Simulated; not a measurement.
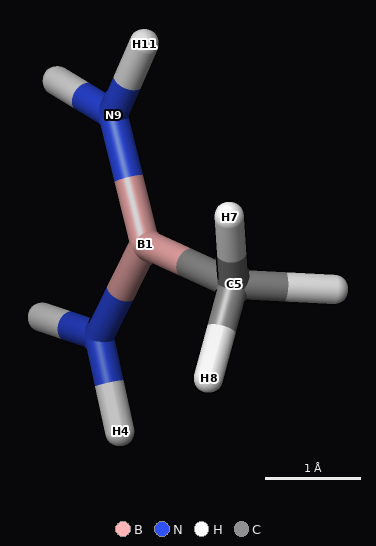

Fig. 1: The structure as given in the input (stick view, seen at a tilt; atoms are numbered from 1 in the order of the input). Bond lengths as drawn: B–C 1.59 Å, B–N 1.41 Å, C–H 1.10 Å and H–N 1.03 Å.

## Molecular dynamics, with input and output: CH7BN2 (part 1 of 3)

The run: molecular dynamics of CH7BN2. Method and program: RKS PBE0-D4/STO-3G.

It belongs to a series of runs on one base structure; here: dynamics from the start. Figures and captions count atoms from 1; the log counts them from 0 in places.

Log
```
Engine: dft, aarch64-unknown-linux-gnu
Functional definition: PBE0
  parameter a = 0.25
  parameter kappa = 0.804
  parameter beta = 0.06672455060314922
  exchange = (1 - a)*pbe_x(kappa = kappa, mu = beta*pi^2/3) + a*exact_x
  correlation = pbe_c(beta = beta)
405 factors; integrals over basis functions are off by at most 1.6e-5 eV
mean field evaluation 1: about -4742.9283 eV, gradient 1.8e1 eV
mean field evaluation 2: about -4743.2323 eV, gradient 1.5e1 eV
mean field evaluation 4: about -4743.8322 eV, gradient 2.9e-1 eV
mean field evaluation 8: about -4743.7694 eV, gradient 5.6e-4 eV
mean field -4743.76936469 eV, -174.3303087101 hartree, gradient 1.9e-6 eV, S^2 0.000000; 0 other end points of the search recorded, 0 dependent functions left out
the calculation of the forces begins
reference -4743.76938348 eV, -174.3303094003 hartree; 16, 16 occupied and 11, 11 virtual orbitals, 405 factors
md step     0: t =     0.00 fs  T =   400.0 K  F+E_penalty+E_count = -4743.90384147 eV  E_kin = 0.465336 eV  conserved = -4743.43850548 eV  (21 SCF iters)
these checks for a lower state are left out or cut short: starts, cluster_reference, orbital_swaps, neighbouring_geometries, increment
405 factors; integrals over basis functions are off by at most 1.6e-5 eV
mean field evaluation 16: about -4743.6922 eV, gradient 1.7e-1 eV
mean field -4743.69236139 eV, -174.3274788908 hartree, gradient 9.5e-6 eV, S^2 0.000000; 0 other end points of the search recorded, 0 dependent functions left out
the calculation of the forces begins
reference -4743.69238016 eV, -174.3274795807 hartree; 16, 16 occupied and 11, 11 virtual orbitals, 405 factors
md step     1: t =     1.00 fs  T =   340.6 K  F+E_penalty+E_count = -4743.82668211 eV  E_kin = 0.396231 eV  conserved = -4743.43045097 eV  (24 SCF iters, 3 dispersion substeps)
[... from here on the SCF iterations and repeated set-up lines of each step are left out, up to the last step ...]
md step     2: t =     2.00 fs  T =   245.7 K  F+E_penalty+E_count = -4743.70593920 eV  E_kin = 0.285881 eV  conserved = -4743.42005823 eV  (24 SCF iters, 3 dispersion substeps)
md step     3: t =     3.00 fs  T =   229.5 K  F+E_penalty+E_count = -4743.69027399 eV  E_kin = 0.267005 eV  conserved = -4743.42326890 eV  (24 SCF iters, 3 dispersion substeps)
md step     4: t =     4.00 fs  T =   260.6 K  F+E_penalty+E_count = -4743.73643621 eV  E_kin = 0.303202 eV  conserved = -4743.43323427 eV  (24 SCF iters, 3 dispersion substeps)
md step     5: t =     5.00 fs  T =   231.5 K  F+E_penalty+E_count = -4743.70263720 eV  E_kin = 0.269368 eV  conserved = -4743.43326915 eV  (25 SCF iters, 3 dispersion substeps)
md step     6: t =     6.00 fs  T =   147.9 K  F+E_penalty+E_count = -4743.59343881 eV  E_kin = 0.172072 eV  conserved = -4743.42136692 eV  (25 SCF iters, 3 dispersion substeps)
md step     7: t =     7.00 fs  T =   132.6 K  F+E_penalty+E_count = -4743.57388763 eV  E_kin = 0.154226 eV  conserved = -4743.41966185 eV  (23 SCF iters, 3 dispersion substeps)
md step     8: t =     8.00 fs  T =   202.8 K  F+E_penalty+E_count = -4743.66717005 eV  E_kin = 0.235913 eV  conserved = -4743.43125670 eV  (24 SCF iters, 3 dispersion substeps)
md step     9: t =     9.00 fs  T =   238.8 K  F+E_penalty+E_count = -4743.71240294 eV  E_kin = 0.277790 eV  conserved = -4743.43461340 eV  (24 SCF iters, 3 dispersion substeps)
md step    10: t =    10.00 fs  T =   194.5 K  F+E_penalty+E_count = -4743.65384375 eV  E_kin = 0.226237 eV  conserved = -4743.42760627 eV  (25 SCF iters, 3 dispersion substeps)
md step    11: t =    11.00 fs  T =   146.0 K  F+E_penalty+E_count = -4743.59152576 eV  E_kin = 0.169858 eV  conserved = -4743.42166803 eV  (25 SCF iters, 3 dispersion substeps)
md step    12: t =    12.00 fs  T =   160.3 K  F+E_penalty+E_count = -4743.61186924 eV  E_kin = 0.186467 eV  conserved = -4743.42540211 eV  (25 SCF iters, 3 dispersion substeps)
md step    13: t =    13.00 fs  T =   195.7 K  F+E_penalty+E_count = -4743.66079358 eV  E_kin = 0.227693 eV  conserved = -4743.43310081 eV  (25 SCF iters, 3 dispersion substeps)
md step    14: t =    14.00 fs  T =   174.0 K  F+E_penalty+E_count = -4743.63298974 eV  E_kin = 0.202391 eV  conserved = -4743.43059889 eV  (25 SCF iters, 3 dispersion substeps)
md step    15: t =    15.00 fs  T =   124.2 K  F+E_penalty+E_count = -4743.56633969 eV  E_kin = 0.144458 eV  conserved = -4743.42188208 eV  (25 SCF iters, 3 dispersion substeps)
md step    16: t =    16.00 fs  T =   131.7 K  F+E_penalty+E_count = -4743.57757764 eV  E_kin = 0.153224 eV  conserved = -4743.42435372 eV  (25 SCF iters, 3 dispersion substeps)
md step    17: t =    17.00 fs  T =   178.8 K  F+E_penalty+E_count = -4743.63819576 eV  E_kin = 0.207982 eV  conserved = -4743.43021363 eV  (21 SCF iters, 3 dispersion substeps)
md step    18: t =    18.00 fs  T =   201.0 K  F+E_penalty+E_count = -4743.66347884 eV  E_kin = 0.233852 eV  conserved = -4743.42962678 eV  (25 SCF iters, 3 dispersion substeps)
md step    19: t =    19.00 fs  T =   195.8 K  F+E_penalty+E_count = -4743.65478902 eV  E_kin = 0.227799 eV  conserved = -4743.42698986 eV  (25 SCF iters, 3 dispersion substeps)
md step    20: t =    20.00 fs  T =   193.4 K  F+E_penalty+E_count = -4743.65092810 eV  E_kin = 0.224935 eV  conserved = -4743.42599346 eV  (24 SCF iters, 3 dispersion substeps)
md step    21: t =    21.00 fs  T =   206.8 K  F+E_penalty+E_count = -4743.66785048 eV  E_kin = 0.240581 eV  conserved = -4743.42726933 eV  (25 SCF iters, 3 dispersion substeps)
md step    22: t =    22.00 fs  T =   217.6 K  F+E_penalty+E_count = -4743.68364157 eV  E_kin = 0.253151 eV  conserved = -4743.43049058 eV  (25 SCF iters, 3 dispersion substeps)
md step    23: t =    23.00 fs  T =   197.0 K  F+E_penalty+E_count = -4743.65784574 eV  E_kin = 0.229236 eV  conserved = -4743.42860969 eV  (26 SCF iters, 3 dispersion substeps)
md step    24: t =    24.00 fs  T =   165.8 K  F+E_penalty+E_count = -4743.61798065 eV  E_kin = 0.192912 eV  conserved = -4743.42506838 eV  (26 SCF iters, 3 dispersion substeps)
md step    25: t =    25.00 fs  T =   157.5 K  F+E_penalty+E_count = -4743.61038955 eV  E_kin = 0.183245 eV  conserved = -4743.42714471 eV  (24 SCF iters, 3 dispersion substeps)
md step    26: t =    26.00 fs  T =   157.9 K  F+E_penalty+E_count = -4743.61147139 eV  E_kin = 0.183635 eV  conserved = -4743.42783618 eV  (24 SCF iters, 3 dispersion substeps)
md step    27: t =    27.00 fs  T =   157.3 K  F+E_penalty+E_count = -4743.60922279 eV  E_kin = 0.183050 eV  conserved = -4743.42617295 eV  (24 SCF iters, 3 dispersion substeps)
md step    28: t =    28.00 fs  T =   169.4 K  F+E_penalty+E_count = -4743.62352989 eV  E_kin = 0.197032 eV  conserved = -4743.42649825 eV  (24 SCF iters, 3 dispersion substeps)
md step    29: t =    29.00 fs  T =   192.4 K  F+E_penalty+E_count = -4743.65143291 eV  E_kin = 0.223874 eV  conserved = -4743.42755893 eV  (24 SCF iters, 3 dispersion substeps)
md step    30: t =    30.00 fs  T =   215.8 K  F+E_penalty+E_count = -4743.67865209 eV  E_kin = 0.251073 eV  conserved = -4743.42757956 eV  (25 SCF iters, 3 dispersion substeps)
md step    31: t =    31.00 fs  T =   235.9 K  F+E_penalty+E_count = -4743.70250931 eV  E_kin = 0.274386 eV  conserved = -4743.42812284 eV  (25 SCF iters, 3 dispersion substeps)
md step    32: t =    32.00 fs  T =   249.1 K  F+E_penalty+E_count = -4743.71772546 eV  E_kin = 0.289765 eV  conserved = -4743.42796038 eV  (25 SCF iters, 3 dispersion substeps)
md step    33: t =    33.00 fs  T =   254.4 K  F+E_penalty+E_count = -4743.72457793 eV  E_kin = 0.295900 eV  conserved = -4743.42867809 eV  (23 SCF iters, 3 dispersion substeps)
md step    34: t =    34.00 fs  T =   243.7 K  F+E_penalty+E_count = -4743.71261714 eV  E_kin = 0.283468 eV  conserved = -4743.42914919 eV  (25 SCF iters, 3 dispersion substeps)
md step    35: t =    35.00 fs  T =   215.8 K  F+E_penalty+E_count = -4743.67794563 eV  E_kin = 0.251077 eV  conserved = -4743.42686847 eV  (21 SCF iters, 3 dispersion substeps)
md step    36: t =    36.00 fs  T =   194.3 K  F+E_penalty+E_count = -4743.65166329 eV  E_kin = 0.225980 eV  conserved = -4743.42568311 eV  (25 SCF iters, 3 dispersion substeps)
md step    37: t =    37.00 fs  T =   192.8 K  F+E_penalty+E_count = -4743.65116818 eV  E_kin = 0.224261 eV  conserved = -4743.42690691 eV  (26 SCF iters, 3 dispersion substeps)
md step    38: t =    38.00 fs  T =   199.5 K  F+E_penalty+E_count = -4743.66012527 eV  E_kin = 0.232097 eV  conserved = -4743.42802797 eV  (25 SCF iters, 3 dispersion substeps)
md step    39: t =    39.00 fs  T =   200.8 K  F+E_penalty+E_count = -4743.66170925 eV  E_kin = 0.233616 eV  conserved = -4743.42809348 eV  (25 SCF iters, 3 dispersion substeps)
md step    40: t =    40.00 fs  T =   197.8 K  F+E_penalty+E_count = -4743.65690973 eV  E_kin = 0.230125 eV  conserved = -4743.42678499 eV  (26 SCF iters, 3 dispersion substeps)
md step    41: t =    41.00 fs  T =   206.4 K  F+E_penalty+E_count = -4743.66631637 eV  E_kin = 0.240134 eV  conserved = -4743.42618271 eV  (25 SCF iters, 3 dispersion substeps)
md step    42: t =    42.00 fs  T =   229.8 K  F+E_penalty+E_count = -4743.69625123 eV  E_kin = 0.267351 eV  conserved = -4743.42890046 eV  (24 SCF iters, 3 dispersion substeps)
md step    43: t =    43.00 fs  T =   239.5 K  F+E_penalty+E_count = -4743.70880859 eV  E_kin = 0.278620 eV  conserved = -4743.43018895 eV  (25 SCF iters, 3 dispersion substeps)
md step    44: t =    44.00 fs  T =   220.9 K  F+E_penalty+E_count = -4743.68465686 eV  E_kin = 0.257018 eV  conserved = -4743.42763917 eV  (25 SCF iters, 3 dispersion substeps)
md step    45: t =    45.00 fs  T =   198.9 K  F+E_penalty+E_count = -4743.65699611 eV  E_kin = 0.231407 eV  conserved = -4743.42558935 eV  (25 SCF iters, 3 dispersion substeps)
md step    46: t =    46.00 fs  T =   197.8 K  F+E_penalty+E_count = -4743.65604689 eV  E_kin = 0.230139 eV  conserved = -4743.42590751 eV  (25 SCF iters, 3 dispersion substeps)
md step    47: t =    47.00 fs  T =   212.8 K  F+E_penalty+E_count = -4743.67599964 eV  E_kin = 0.247613 eV  conserved = -4743.42838639 eV  (25 SCF iters, 3 dispersion substeps)
md step    48: t =    48.00 fs  T =   215.4 K  F+E_penalty+E_count = -4743.68042957 eV  E_kin = 0.250550 eV  conserved = -4743.42987908 eV  (25 SCF iters, 3 dispersion substeps)
md step    49: t =    49.00 fs  T =   195.3 K  F+E_penalty+E_count = -4743.65343476 eV  E_kin = 0.227197 eV  conserved = -4743.42623807 eV  (25 SCF iters, 3 dispersion substeps)
md step    50: t =    50.00 fs  T =   193.3 K  F+E_penalty+E_count = -4743.64843118 eV  E_kin = 0.224821 eV  conserved = -4743.42360977 eV  (25 SCF iters, 3 dispersion substeps)
md step    51: t =    51.00 fs  T =   234.4 K  F+E_penalty+E_count = -4743.70093979 eV  E_kin = 0.272700 eV  conserved = -4743.42824015 eV  (24 SCF iters, 3 dispersion substeps)
md step    52: t =    52.00 fs  T =   269.3 K  F+E_penalty+E_count = -4743.74582351 eV  E_kin = 0.313299 eV  conserved = -4743.43252458 eV  (21 SCF iters, 3 dispersion substeps)
md step    53: t =    53.00 fs  T =   250.7 K  F+E_penalty+E_count = -4743.72095209 eV  E_kin = 0.291658 eV  conserved = -4743.42929450 eV  (25 SCF iters, 3 dispersion substeps)
md step    54: t =    54.00 fs  T =   209.6 K  F+E_penalty+E_count = -4743.66826570 eV  E_kin = 0.243803 eV  conserved = -4743.42446225 eV  (25 SCF iters, 3 dispersion substeps)
md step    55: t =    55.00 fs  T =   200.5 K  F+E_penalty+E_count = -4743.65791907 eV  E_kin = 0.233257 eV  conserved = -4743.42466198 eV  (23 SCF iters, 3 dispersion substeps)
md step    56: t =    56.00 fs  T =   220.5 K  F+E_penalty+E_count = -4743.68637144 eV  E_kin = 0.256513 eV  conserved = -4743.42985888 eV  (26 SCF iters, 3 dispersion substeps)
md step    57: t =    57.00 fs  T =   212.2 K  F+E_penalty+E_count = -4743.67895065 eV  E_kin = 0.246870 eV  conserved = -4743.43208071 eV  (26 SCF iters, 3 dispersion substeps)
md step    58: t =    58.00 fs  T =   157.5 K  F+E_penalty+E_count = -4743.60880922 eV  E_kin = 0.183217 eV  conserved = -4743.42559205 eV  (25 SCF iters, 3 dispersion substeps)
md step    59: t =    59.00 fs  T =   128.6 K  F+E_penalty+E_count = -4743.57025620 eV  E_kin = 0.149550 eV  conserved = -4743.42070575 eV  (25 SCF iters, 3 dispersion substeps)
md step    60: t =    60.00 fs  T =   172.5 K  F+E_penalty+E_count = -4743.62870412 eV  E_kin = 0.200700 eV  conserved = -4743.42800401 eV  (25 SCF iters, 3 dispersion substeps)
md step    61: t =    61.00 fs  T =   215.5 K  F+E_penalty+E_count = -4743.68460957 eV  E_kin = 0.250724 eV  conserved = -4743.43388577 eV  (26 SCF iters, 3 dispersion substeps)
md step    62: t =    62.00 fs  T =   193.2 K  F+E_penalty+E_count = -4743.65315492 eV  E_kin = 0.224711 eV  conserved = -4743.42844438 eV  (26 SCF iters, 3 dispersion substeps)
md step    63: t =    63.00 fs  T =   159.1 K  F+E_penalty+E_count = -4743.60715567 eV  E_kin = 0.185134 eV  conserved = -4743.42202137 eV  (26 SCF iters, 3 dispersion substeps)
md step    64: t =    64.00 fs  T =   182.7 K  F+E_penalty+E_count = -4743.63760657 eV  E_kin = 0.212576 eV  conserved = -4743.42503102 eV  (25 SCF iters, 3 dispersion substeps)
md step    65: t =    65.00 fs  T =   231.1 K  F+E_penalty+E_count = -4743.70173087 eV  E_kin = 0.268870 eV  conserved = -4743.43286124 eV  (24 SCF iters, 3 dispersion substeps)
md step    66: t =    66.00 fs  T =   219.0 K  F+E_penalty+E_count = -4743.68801260 eV  E_kin = 0.254803 eV  conserved = -4743.43320938 eV  (26 SCF iters, 3 dispersion substeps)
md step    67: t =    67.00 fs  T =   149.9 K  F+E_penalty+E_count = -4743.59767220 eV  E_kin = 0.174421 eV  conserved = -4743.42325098 eV  (25 SCF iters, 3 dispersion substeps)
md step    68: t =    68.00 fs  T =   130.8 K  F+E_penalty+E_count = -4743.57235239 eV  E_kin = 0.152161 eV  conserved = -4743.42019175 eV  (25 SCF iters, 3 dispersion substeps)
md step    69: t =    69.00 fs  T =   190.4 K  F+E_penalty+E_count = -4743.65217304 eV  E_kin = 0.221551 eV  conserved = -4743.43062254 eV  (20 SCF iters, 3 dispersion substeps)
md step    70: t =    70.00 fs  T =   223.8 K  F+E_penalty+E_count = -4743.69459002 eV  E_kin = 0.260378 eV  conserved = -4743.43421228 eV  (25 SCF iters, 3 dispersion substeps)
md step    71: t =    71.00 fs  T =   188.0 K  F+E_penalty+E_count = -4743.64465345 eV  E_kin = 0.218733 eV  conserved = -4743.42592087 eV  (25 SCF iters, 3 dispersion substeps)
md step    72: t =    72.00 fs  T =   168.7 K  F+E_penalty+E_count = -4743.61697818 eV  E_kin = 0.196303 eV  conserved = -4743.42067524 eV  (25 SCF iters, 3 dispersion substeps)
md step    73: t =    73.00 fs  T =   221.1 K  F+E_penalty+E_count = -4743.68482825 eV  E_kin = 0.257165 eV  conserved = -4743.42766280 eV  (23 SCF iters, 3 dispersion substeps)
md step    74: t =    74.00 fs  T =   270.1 K  F+E_penalty+E_count = -4743.74979665 eV  E_kin = 0.314201 eV  conserved = -4743.43559565 eV  (25 SCF iters, 3 dispersion substeps)
md step    75: t =    75.00 fs  T =   232.2 K  F+E_penalty+E_count = -4743.70121872 eV  E_kin = 0.270128 eV  conserved = -4743.43109029 eV  (24 SCF iters, 3 dispersion substeps)
md step    76: t =    76.00 fs  T =   160.7 K  F+E_penalty+E_count = -4743.60758157 eV  E_kin = 0.187002 eV  conserved = -4743.42057948 eV  (25 SCF iters, 3 dispersion substeps)
md step    77: t =    77.00 fs  T =   163.0 K  F+E_penalty+E_count = -4743.61335720 eV  E_kin = 0.189605 eV  conserved = -4743.42375251 eV  (25 SCF iters, 3 dispersion substeps)
md step    78: t =    78.00 fs  T =   211.7 K  F+E_penalty+E_count = -4743.67863683 eV  E_kin = 0.246260 eV  conserved = -4743.43237669 eV  (26 SCF iters, 3 dispersion substeps)
md step    79: t =    79.00 fs  T =   214.4 K  F+E_penalty+E_count = -4743.68044037 eV  E_kin = 0.249371 eV  conserved = -4743.43106944 eV  (26 SCF iters, 3 dispersion substeps)
md step    80: t =    80.00 fs  T =   178.0 K  F+E_penalty+E_count = -4743.63140723 eV  E_kin = 0.207077 eV  conserved = -4743.42433027 eV  (26 SCF iters, 3 dispersion substeps)
md step    81: t =    81.00 fs  T =   177.3 K  F+E_penalty+E_count = -4743.62882883 eV  E_kin = 0.206246 eV  conserved = -4743.42258254 eV  (25 SCF iters, 3 dispersion substeps)
md step    82: t =    82.00 fs  T =   230.9 K  F+E_penalty+E_count = -4743.69753378 eV  E_kin = 0.268630 eV  conserved = -4743.42890406 eV  (26 SCF iters, 3 dispersion substeps)
md step    83: t =    83.00 fs  T =   268.2 K  F+E_penalty+E_count = -4743.74602351 eV  E_kin = 0.311997 eV  conserved = -4743.43402678 eV  (25 SCF iters, 3 dispersion substeps)
md step    84: t =    84.00 fs  T =   240.1 K  F+E_penalty+E_count = -4743.70695477 eV  E_kin = 0.279326 eV  conserved = -4743.42762832 eV  (25 SCF iters, 3 dispersion substeps)
md step    85: t =    85.00 fs  T =   211.1 K  F+E_penalty+E_count = -4743.66804716 eV  E_kin = 0.245601 eV  conserved = -4743.42244626 eV  (22 SCF iters, 3 dispersion substeps)
md step    86: t =    86.00 fs  T =   230.7 K  F+E_penalty+E_count = -4743.69733196 eV  E_kin = 0.268358 eV  conserved = -4743.42897437 eV  (24 SCF iters, 3 dispersion substeps)
md step    87: t =    87.00 fs  T =   240.8 K  F+E_penalty+E_count = -4743.71134928 eV  E_kin = 0.280140 eV  conserved = -4743.43120894 eV  (24 SCF iters, 3 dispersion substeps)
md step    88: t =    88.00 fs  T =   212.4 K  F+E_penalty+E_count = -4743.67392292 eV  E_kin = 0.247120 eV  conserved = -4743.42680270 eV  (25 SCF iters, 3 dispersion substeps)
md step    89: t =    89.00 fs  T =   188.6 K  F+E_penalty+E_count = -4743.64431769 eV  E_kin = 0.219399 eV  conserved = -4743.42491871 eV  (25 SCF iters, 3 dispersion substeps)
md step    90: t =    90.00 fs  T =   196.9 K  F+E_penalty+E_count = -4743.65518496 eV  E_kin = 0.229012 eV  conserved = -4743.42617326 eV  (24 SCF iters, 3 dispersion substeps)
md step    91: t =    91.00 fs  T =   222.5 K  F+E_penalty+E_count = -4743.68803402 eV  E_kin = 0.258885 eV  conserved = -4743.42914893 eV  (25 SCF iters, 3 dispersion substeps)
md step    92: t =    92.00 fs  T =   229.9 K  F+E_penalty+E_count = -4743.69792711 eV  E_kin = 0.267455 eV  conserved = -4743.43047174 eV  (24 SCF iters, 3 dispersion substeps)
md step    93: t =    93.00 fs  T =   213.2 K  F+E_penalty+E_count = -4743.67352115 eV  E_kin = 0.248038 eV  conserved = -4743.42548343 eV  (25 SCF iters, 3 dispersion substeps)
md step    94: t =    94.00 fs  T =   214.5 K  F+E_penalty+E_count = -4743.67632153 eV  E_kin = 0.249497 eV  conserved = -4743.42682489 eV  (24 SCF iters, 3 dispersion substeps)
md step    95: t =    95.00 fs  T =   220.8 K  F+E_penalty+E_count = -4743.68806773 eV  E_kin = 0.256898 eV  conserved = -4743.43117010 eV  (25 SCF iters, 3 dispersion substeps)
md step    96: t =    96.00 fs  T =   192.9 K  F+E_penalty+E_count = -4743.65184705 eV  E_kin = 0.224447 eV  conserved = -4743.42739974 eV  (24 SCF iters, 3 dispersion substeps)
md step    97: t =    97.00 fs  T =   163.5 K  F+E_penalty+E_count = -4743.61425360 eV  E_kin = 0.190224 eV  conserved = -4743.42402934 eV  (25 SCF iters, 3 dispersion substeps)
```

The PBE0-D4/STO-3G dynamics run behind this (11 atoms in its input) needed 4.3 min (wall time) on one thread of Arm Neoverse V1, with a peak memory of 0.083 GiB. Command: `dft run input.yaml --threads 1 --pin off --max-ram 2048MiB --backend cpu --events-out ev --progress --plain --runs-dir out`. The host was shared, and the program was a development build.
